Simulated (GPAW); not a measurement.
# Eigenchannels: Cu chain with one Mg atom in line

The transmission of a Cu chain with one Mg atom in line is taken apart here into eigenchannels, independent ways through the junction (PBE in GPAW, DZP basis). They are numbered by size at each energy, so that one number can stand for different waves at different energies. The atoms stand where they were built, without relaxation. Both spins are treated alike.

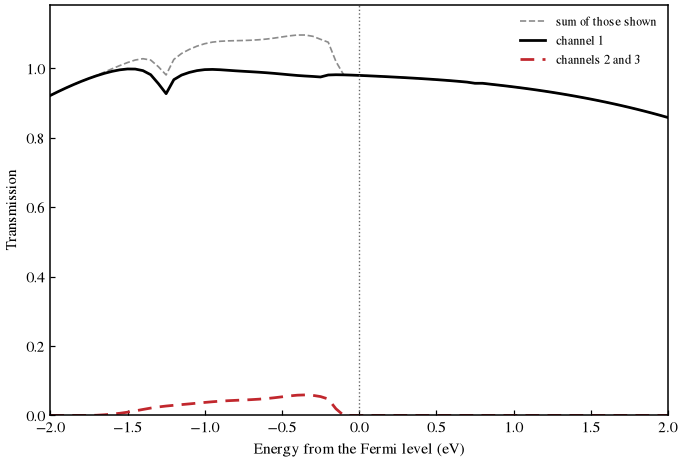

At the Fermi level channel 1, channel 2 and channel 3 pass 0.98, 0.00 and 0.00 of an electron wave for each spin; at low temperature practically all the current takes one of them. The leads are straight, evenly spaced chains, which a free chain of such atoms needn't be.

Values given without a source come from calculations.

The run (GPAW, transmission, PBE, LCAO, MgCu10, 11 atoms, k-mesh 1×1×3, basis dzp, transverse mesh 1×1) took 31 s on 2 threads of Arm Neoverse V2, shared host.
